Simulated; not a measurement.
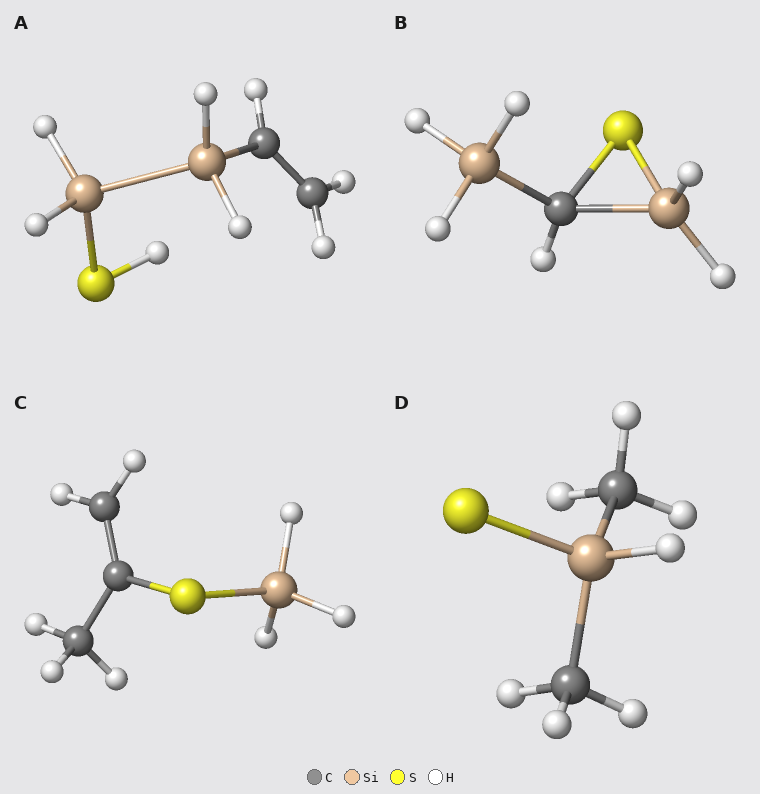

Simulated data, not a measurement (program: the program).

```xyz
10
charge 0, multiplicity 1
Si   -0.7938    0.8485   -0.9994
C    -0.4415   -0.4840    0.2510
Si    1.1929   -0.6033    1.0929
S     0.5987   -1.8901   -0.4358
H    -1.6183    0.3252   -2.1201
H    -1.5282    1.9687   -0.3475
H     0.4968    1.3512   -1.5361
H    -1.2950   -0.8541    0.8173
H     1.2476   -1.1299    2.4731
H     2.2238    0.4168    0.8077
```

### Which panel shows the molecule in this file?

B. The file holds CH6SSi2, `[SiH3][C@@H]1[SiH2]S1`.

Cost: 4 timed runs behind this (inputs of 10 to 13 atoms) took 9.5 s to 1.7 min of wall time each, on 2 to 4 threads of Arm Neoverse V1 or Arm Neoverse V2. The hosts were shared, and the program was a development build.
